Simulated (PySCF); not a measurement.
# BSiH5O3: geometry relaxation

The run: geometry relaxation of BSiH5O3. Method and program: PBE0-D3(BJ)/def2-SVPD geometry optimisation, gas phase (PySCF 2.14.0).

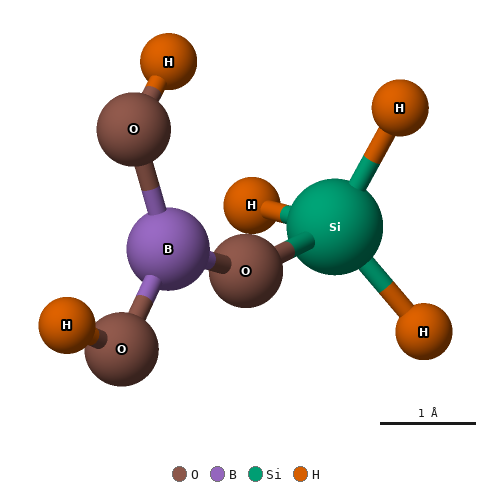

**Figure 1.** The structure as given in the input (ball-and-stick view, seen at a tilt).

### Results in brief

```json
{"quantity": "outcome", "value": "converged"}
{"quantity": "total energy", "value": "−542.561872 hartree"}
{"quantity": "dipole moment", "value": "2.01 D"}
{"quantity": "point group", "value": "Cs"}
{"quantity": "hardware", "value": "1 CPU thread, shared host"}
{"quantity": "wall time", "value": "2.6 min"}
{"quantity": "peak memory", "value": "0.59 GiB"}
```

### The input
```
{"job": {"xc": "PBE0", "basis": "def2-SVPD", "d3": "d3bj", "grid": 2, "kind": "geom"}, "charge": 0, "multiplicity": 1}
O      1.493311     0.992174     0.677717
B      1.108786    -0.002199    -0.178447
O      2.059268    -0.628393    -0.908796
O     -0.168679    -0.379571    -0.322307
Si    -1.739634    -0.290495     0.008355
H      0.788948     1.403886     1.175367
H      2.942594    -0.297556    -0.747023
H     -1.975684    -1.086424     1.214382
H     -2.116633     1.107651     0.264247
H     -2.392276    -0.819072    -1.183496
```

The first line tells a small driver script what to run in PySCF; the rest is the geometry in Å.

Launched with:
```bash
OMP_NUM_THREADS=1 python <driver script> task.json out
```

### Log
```
step   0  E = -542.55644282  max force = 0.023937
step   1  E = -542.56047643  max force = 0.001414
step   2  E = -542.56063482  max force = 0.002171
step   3  E = -542.56093653  max force = 0.003636
step   4  E = -542.56124099  max force = 0.005546
step   5  E = -542.56146817  max force = 0.004513
step   6  E = -542.56164540  max force = 0.001886
step   7  E = -542.56167977  max force = 0.001351
step   8  E = -542.56170947  max force = 0.000995
step   9  E = -542.56174101  max force = 0.000696
step  10  E = -542.56178591  max force = 0.001162
step  11  E = -542.56181267  max force = 0.000838
step  12  E = -542.56183994  max force = 0.000634
step  13  E = -542.56185981  max force = 0.000694
step  14  E = -542.56186929  max force = 0.000458
step  15  E = -542.56187235  max force = 0.000176
optimisation converged
```

### Trajectory as extended XYZ (Å, eV, eV/Å), 16 frames, from step=0 to step=15
```
10
Properties=species:S:1:pos:R:3:forces:R:3 step=0 energy=-14763.71280
O     1.4933    0.9922    0.6777    0.3264   0.1991   0.1291
B     1.1088   -0.0022   -0.1784    0.3416   0.2989   0.2269
O     2.0593   -0.6284   -0.9088    0.1602  -0.2724  -0.2777
O    -0.1687   -0.3796   -0.3223    1.2309  -0.3448  -0.5162
Si   -1.7396   -0.2905    0.0084   -0.9224   0.0686   0.2091
H     0.7890    1.4039    1.1754   -0.1293   0.0426   0.0436
H     2.9426   -0.2976   -0.7470    0.1071   0.0645   0.0473
H    -1.9757   -1.0864    1.2144   -0.3083  -0.3107   0.3970
H    -2.1166    1.1077    0.2642   -0.2320   0.4468   0.0750
H    -2.3923   -0.8191   -1.1835   -0.5741  -0.1926  -0.3341
10
Properties=species:S:1:pos:R:3:forces:R:3 step=1 energy=-14763.82256
O     1.4930    1.0374    0.6887   -0.0250  -0.0030  -0.0053
B     1.1382    0.0131   -0.1538   -0.0129  -0.0243  -0.0336
O     2.1203   -0.6179   -0.8574   -0.0342   0.0401   0.0583
O    -0.1409   -0.4116   -0.3322   -0.0446  -0.0727  -0.0442
Si   -1.7625   -0.3157    0.0153   -0.0241   0.0228   0.0301
H     0.7597    1.4486    1.1497    0.0001   0.0017  -0.0049
H     2.9915   -0.2599   -0.6719   -0.0024   0.0011  -0.0032
H    -2.0683   -1.1437    1.2182    0.0461   0.0265   0.0052
H    -2.1448    1.1065    0.2804    0.0264  -0.0177   0.0157
H    -2.5407   -0.8328   -1.1440    0.0706   0.0257  -0.0182
10
Properties=species:S:1:pos:R:3:forces:R:3 step=2 energy=-14763.82687
O     1.4726    1.0442    0.6733    0.0009   0.0221   0.0098
B     1.1329    0.0066   -0.1587   -0.0127   0.0234   0.0097
O     2.1250   -0.6277   -0.8421   -0.0105   0.0093   0.0240
O    -0.1427   -0.4231   -0.3415    0.0205  -0.1116  -0.0843
Si   -1.7583   -0.3163    0.0201   -0.0159   0.0245   0.0341
H     0.7317    1.4590    1.1185   -0.0001   0.0040  -0.0030
H     2.9920   -0.2608   -0.6539   -0.0017   0.0002  -0.0018
H    -2.0537   -1.1594    1.2136    0.0068   0.0094   0.0047
H    -2.1183    1.1048    0.3144   -0.0014   0.0041   0.0171
H    -2.5355   -0.8033   -1.1507    0.0140   0.0146  -0.0103
10
Properties=species:S:1:pos:R:3:forces:R:3 step=3 energy=-14763.83508
O     1.4123    1.0764    0.6133    0.0309   0.0246   0.0085
B     1.1203   -0.0112   -0.1731    0.0037   0.1616   0.1037
O     2.1467   -0.6614   -0.7814    0.0301  -0.0611  -0.0440
O    -0.1428   -0.4637   -0.3765    0.1136  -0.1870  -0.1407
Si   -1.7418   -0.3231    0.0345   -0.0041   0.0483   0.0561
H     0.6482    1.5082    0.9990   -0.0082   0.0099   0.0037
H     2.9990   -0.2665   -0.5847    0.0018   0.0022   0.0026
H    -2.0244   -1.2285    1.1824   -0.0573  -0.0252  -0.0092
H    -2.0327    1.0857    0.4417   -0.0327   0.0309   0.0094
H    -2.5393   -0.6918   -1.1621   -0.0777  -0.0042   0.0099
10
Properties=species:S:1:pos:R:3:forces:R:3 step=4 energy=-14763.84337
O     1.3263    1.1248    0.5168    0.0756  -0.0027  -0.0131
B     1.1049   -0.0314   -0.1934    0.0013   0.2852   0.1504
O     2.1745   -0.7050   -0.6856    0.0861  -0.0956  -0.0620
O    -0.1379   -0.5228   -0.4310    0.1237  -0.2371  -0.1436
Si   -1.7109   -0.3338    0.0574    0.0079   0.0578   0.0637
H     0.5313    1.5758    0.8072   -0.0170   0.0020   0.0116
H     3.0064   -0.2735   -0.4786    0.0093   0.0035   0.0012
H    -2.0026   -1.3334    1.1197   -0.1001  -0.0463  -0.0272
H    -1.8942    1.0360    0.6309   -0.0418   0.0500  -0.0066
H    -2.5524   -0.5125   -1.1503   -0.1450  -0.0169   0.0256
10
Properties=species:S:1:pos:R:3:forces:R:3 step=5 energy=-14763.84955
O     1.2996    1.1413    0.4774    0.0131  -0.0058  -0.0148
B     1.1006   -0.0377   -0.2012    0.0388   0.2320   0.1109
O     2.1895   -0.7148   -0.6463    0.0471  -0.0991  -0.0644
O    -0.1333   -0.5518   -0.4534    0.1081  -0.1732  -0.0754
Si   -1.6979   -0.3398    0.0644    0.0022   0.0590   0.0434
H     0.4951    1.5949    0.7370   -0.0090   0.0043   0.0171
H     3.0117   -0.2661   -0.4367   -0.0021   0.0033   0.0033
H    -2.0122   -1.3702    1.0904   -0.0712  -0.0381  -0.0300
H    -1.8367    1.0129    0.6925   -0.0241   0.0343  -0.0138
H    -2.5707   -0.4446   -1.1311   -0.1029  -0.0168   0.0238
10
Properties=species:S:1:pos:R:3:forces:R:3 step=6 energy=-14763.85437
O     1.2804    1.1557    0.4650    0.0574  -0.0638  -0.0343
B     1.1093   -0.0345   -0.1997   -0.0718   0.0119  -0.0133
O     2.2025   -0.7168   -0.6362   -0.0064   0.0970   0.0343
O    -0.1161   -0.5793   -0.4585   -0.0756  -0.0455   0.0567
Si   -1.6831   -0.3427    0.0654    0.0080   0.0311  -0.0249
H     0.4655    1.5906    0.7268    0.0101  -0.0103  -0.0072
H     3.0226   -0.2603   -0.4350    0.0175  -0.0063   0.0024
H    -2.0383   -1.3787    1.0744    0.0180  -0.0043  -0.0091
H    -1.8008    1.0129    0.6968    0.0149  -0.0079  -0.0038
H    -2.5964   -0.4227   -1.1060    0.0281  -0.0019  -0.0009
10
Properties=species:S:1:pos:R:3:forces:R:3 step=7 energy=-14763.85531
O     1.2937    1.1466    0.4678   -0.0695   0.0055   0.0204
B     1.1056   -0.0392   -0.1976    0.0341   0.0016  -0.0464
O     2.2038   -0.7073   -0.6427   -0.0246  -0.0271  -0.0241
O    -0.1207   -0.5861   -0.4501    0.0247  -0.0103   0.0667
Si   -1.6893   -0.3426    0.0640   -0.0093   0.0286  -0.0181
H     0.4855    1.5849    0.7436    0.0045   0.0122   0.0029
H     3.0211   -0.2458   -0.4405   -0.0132  -0.0025   0.0046
H    -2.0481   -1.3684    1.0820    0.0167   0.0012  -0.0016
H    -1.8087    1.0213    0.6765    0.0113  -0.0119   0.0017
H    -2.5974   -0.4394   -1.1099    0.0252   0.0028  -0.0061
10
Properties=species:S:1:pos:R:3:forces:R:3 step=8 energy=-14763.85612
O     1.2796    1.1490    0.4602   -0.0196   0.0031   0.0106
B     1.1034   -0.0422   -0.1989    0.0127   0.0190  -0.0294
O     2.2041   -0.7091   -0.6377   -0.0015  -0.0126  -0.0147
O    -0.1193   -0.5964   -0.4496    0.0195  -0.0270   0.0512
Si   -1.6844   -0.3418    0.0672   -0.0094   0.0152  -0.0205
H     0.4676    1.5848    0.7288    0.0007   0.0044   0.0027
H     3.0195   -0.2444   -0.4357   -0.0047  -0.0014   0.0018
H    -2.0471   -1.3706    1.0803    0.0008  -0.0001  -0.0011
H    -1.7891    1.0190    0.6884    0.0013  -0.0042   0.0012
H    -2.5887   -0.4240   -1.1099    0.0001   0.0036  -0.0017
10
Properties=species:S:1:pos:R:3:forces:R:3 step=9 energy=-14763.85697
O     1.2737    1.1464    0.4640    0.0228   0.0032   0.0035
B     1.1041   -0.0450   -0.1962   -0.0158   0.0111  -0.0180
O     2.2039   -0.7052   -0.6472    0.0094   0.0111  -0.0007
O    -0.1160   -0.6092   -0.4349    0.0069  -0.0332   0.0358
Si   -1.6828   -0.3402    0.0679   -0.0049   0.0014  -0.0234
H     0.4608    1.5746    0.7417   -0.0024  -0.0026  -0.0029
H     3.0188   -0.2378   -0.4500    0.0034   0.0001  -0.0007
H    -2.0558   -1.3559    1.0902   -0.0063   0.0008   0.0006
H    -1.7830    1.0280    0.6726   -0.0047   0.0021   0.0053
H    -2.5782   -0.4317   -1.1151   -0.0085   0.0060   0.0005
10
Properties=species:S:1:pos:R:3:forces:R:3 step=10 energy=-14763.85820
O     1.2582    1.1445    0.4586    0.0597   0.0108   0.0022
B     1.1040   -0.0565   -0.1869   -0.0301  -0.0059  -0.0327
O     2.2071   -0.6967   -0.6583    0.0182   0.0219   0.0185
O    -0.1069   -0.6528   -0.3931   -0.0088  -0.0123   0.0337
Si   -1.6774   -0.3392    0.0721   -0.0031  -0.0254  -0.0248
H     0.4429    1.5573    0.7522   -0.0072  -0.0103  -0.0068
H     3.0165   -0.2132   -0.4789    0.0100   0.0028  -0.0030
H    -2.0910   -1.3286    1.1040   -0.0114   0.0026   0.0030
H    -1.7563    1.0417    0.6501   -0.0116   0.0061   0.0084
H    -2.5514   -0.4323   -1.1267   -0.0158   0.0097   0.0015
10
Properties=species:S:1:pos:R:3:forces:R:3 step=11 energy=-14763.85892
O     1.2608    1.1457    0.4550    0.0431   0.0159  -0.0078
B     1.1056   -0.0608   -0.1802   -0.0210  -0.0295  -0.0084
O     2.2071   -0.6932   -0.6658    0.0121   0.0182   0.0132
O    -0.1021   -0.6734   -0.3568   -0.0130   0.0141   0.0198
Si   -1.6786   -0.3403    0.0741    0.0041  -0.0258  -0.0152
H     0.4476    1.5523    0.7626   -0.0060  -0.0095  -0.0068
H     3.0149   -0.2013   -0.5019    0.0081   0.0035  -0.0034
H    -2.1199   -1.3134    1.1100   -0.0081  -0.0003   0.0002
H    -1.7568    1.0479    0.6346   -0.0076   0.0054   0.0072
H    -2.5330   -0.4392   -1.1386   -0.0117   0.0080   0.0011
10
Properties=species:S:1:pos:R:3:forces:R:3 step=12 energy=-14763.85967
O     1.2649    1.1551    0.4355    0.0055   0.0077  -0.0058
B     1.1076   -0.0654   -0.1723   -0.0027  -0.0200  -0.0223
O     2.2091   -0.6982   -0.6581    0.0011  -0.0029   0.0117
O    -0.0984   -0.6891   -0.3230   -0.0087   0.0326   0.0208
Si   -1.6804   -0.3434    0.0791    0.0102  -0.0165  -0.0017
H     0.4525    1.5625    0.7443   -0.0026  -0.0045   0.0010
H     3.0145   -0.1964   -0.5129    0.0006   0.0013  -0.0011
H    -2.1505   -1.3188    1.1001   -0.0010  -0.0034  -0.0045
H    -1.7577    1.0415    0.6488    0.0001   0.0020   0.0013
H    -2.5160   -0.4237   -1.1484   -0.0026   0.0037   0.0005
10
Properties=species:S:1:pos:R:3:forces:R:3 step=13 energy=-14763.86021
O     1.2694    1.1689    0.4068   -0.0290   0.0043  -0.0108
B     1.1091   -0.0660   -0.1708    0.0162  -0.0197   0.0082
O     2.2115   -0.7100   -0.6395   -0.0086  -0.0143  -0.0056
O    -0.0973   -0.6936   -0.3014   -0.0019   0.0357   0.0078
Si   -1.6826   -0.3464    0.0859    0.0107  -0.0002   0.0063
H     0.4570    1.5808    0.7098    0.0028   0.0030   0.0057
H     3.0160   -0.2027   -0.5088   -0.0053  -0.0010   0.0002
H    -2.1718   -1.3395    1.0803    0.0050  -0.0050  -0.0072
H    -1.7608    1.0272    0.6831    0.0062  -0.0021  -0.0042
H    -2.5051   -0.3945   -1.1525    0.0038  -0.0007  -0.0003
10
Properties=species:S:1:pos:R:3:forces:R:3 step=14 energy=-14763.86046
O     1.2709    1.1792    0.3856   -0.0235  -0.0051  -0.0016
B     1.1105   -0.0671   -0.1674    0.0065   0.0045  -0.0128
O     2.2117   -0.7205   -0.6256   -0.0050  -0.0120   0.0020
O    -0.0968   -0.6941   -0.2882   -0.0006   0.0146   0.0083
Si   -1.6836   -0.3472    0.0911    0.0072   0.0062   0.0072
H     0.4585    1.5946    0.6840    0.0056   0.0025   0.0057
H     3.0165   -0.2110   -0.5059   -0.0034  -0.0025   0.0014
H    -2.1834   -1.3557    1.0641    0.0037  -0.0037  -0.0049
H    -1.7617    1.0170    0.7096    0.0055  -0.0024  -0.0047
H    -2.4968   -0.3712   -1.1544    0.0040  -0.0020  -0.0004
10
Properties=species:S:1:pos:R:3:forces:R:3 step=15 energy=-14763.86055
O     1.2710    1.1828    0.3773   -0.0090  -0.0030  -0.0036
B     1.1102   -0.0664   -0.1688    0.0030   0.0014   0.0055
O     2.2107   -0.7261   -0.6196   -0.0012  -0.0025  -0.0023
O    -0.0977   -0.6921   -0.2868    0.0001   0.0027  -0.0006
Si   -1.6840   -0.3462    0.0931    0.0014   0.0045   0.0021
H     0.4593    1.5997    0.6755    0.0033   0.0009   0.0019
H     3.0166   -0.2180   -0.5015   -0.0011  -0.0018   0.0007
H    -2.1847   -1.3622    1.0575    0.0008  -0.0008  -0.0015
H    -1.7607    1.0140    0.7200    0.0019  -0.0008  -0.0019
H    -2.4954   -0.3613   -1.1537    0.0008  -0.0006  -0.0003
```

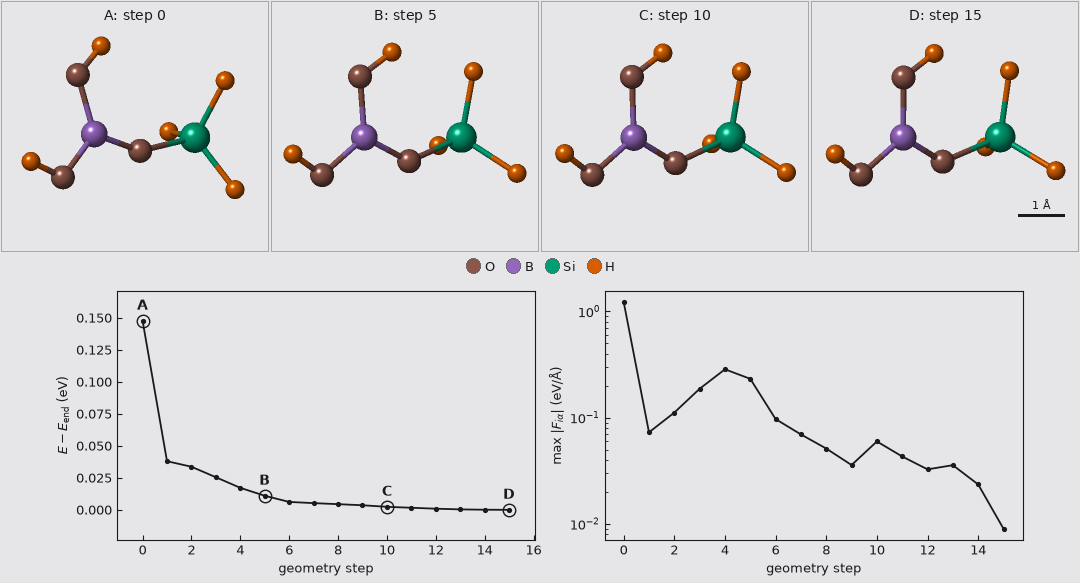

**Figure 2.** Frames of the relaxation (ball-and-stick view, seen at a tilt) above the curves, on which the letters mark them (steps are counted from 0).

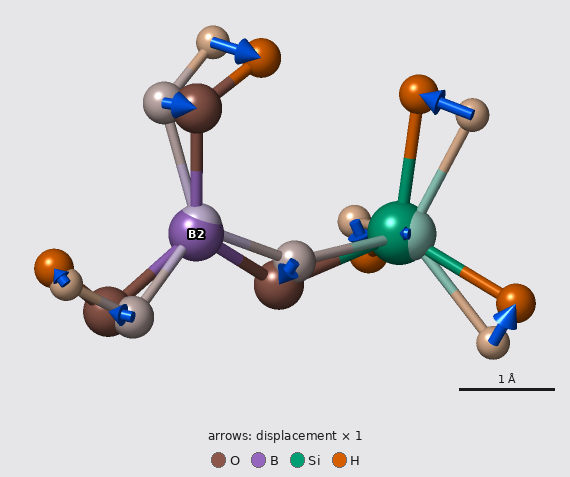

**Figure 3.** Start (faint) and end (solid) with the displacements as blue arrows, at true length (ball-and-stick view, seen at a tilt). The two geometries are laid on each other by the best rigid fit. After 15 geometry steps the energy has fallen by 0.148 eV. The largest force component goes from 1.2 to 0.009 eV/Å. The atom that moves furthest after the best rigid fit is H9 (0.63 Å). By element the largest moves are H 0.63 Å, O 0.40 Å, Si 0.11 Å, B 0.08 Å. Among the contacts that change: O4–Si5 1.608 → 1.667 Å, Si5–H10 1.458 → 1.488 Å, Si5–H9 1.471 → 1.500 Å, B2–O4 1.340 → 1.365 Å. Among the angles that change: B2–O4–Si5 153.4° → 136.6°, O4–Si5–H10 104.4° → 109.0°, H8–Si5–H10 113.8° → 110.7°. (Atoms are counted from 1 in the order of the input.)

Hardware: one thread of Arm Neoverse V1. The machine was shared with other jobs.
